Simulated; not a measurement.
# STM images of Cu(111)-(2x2)-Te, top site

Constant-current images of Cu(111)-(2x2)-Te, top site, simulated with PBEsol, 12 × 12 k-points in the plane, at a sample bias of −1 V and +1 V. Heights count from the topmost atom.

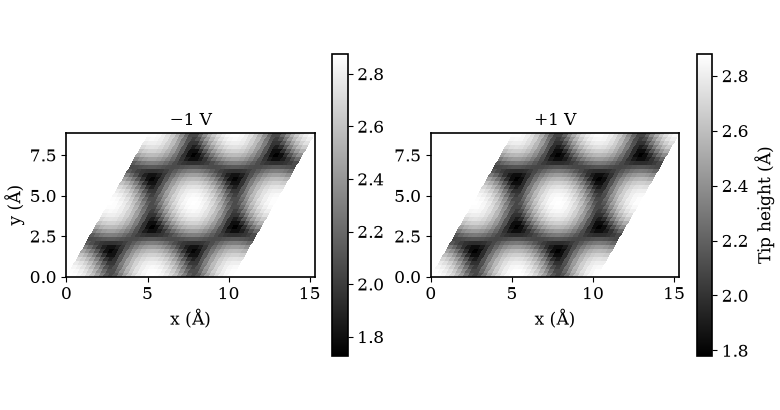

At −1 V, where electrons tunnel out of filled states of the sample, the tip stands highest over a Te atom of the outermost layer, and its height varies by 1.15 Å. At +1 V, where electrons tunnel into empty states of the sample, the tip stands highest over a Te atom of the outermost layer, and its height varies by 1.10 Å. Both polarities show the maximum at the same kind of site. The images rest on the density of states at the tip's centre (Tersoff–Hamann), without a real tip's shape or forces.

Run time: 2.8 min on 4 threads of Arm Neoverse V1, shared host (SCF and DOS, PBEsol, Cu16Te, 17 atoms, k-mesh 12×12×1, cutoff 420 eV).
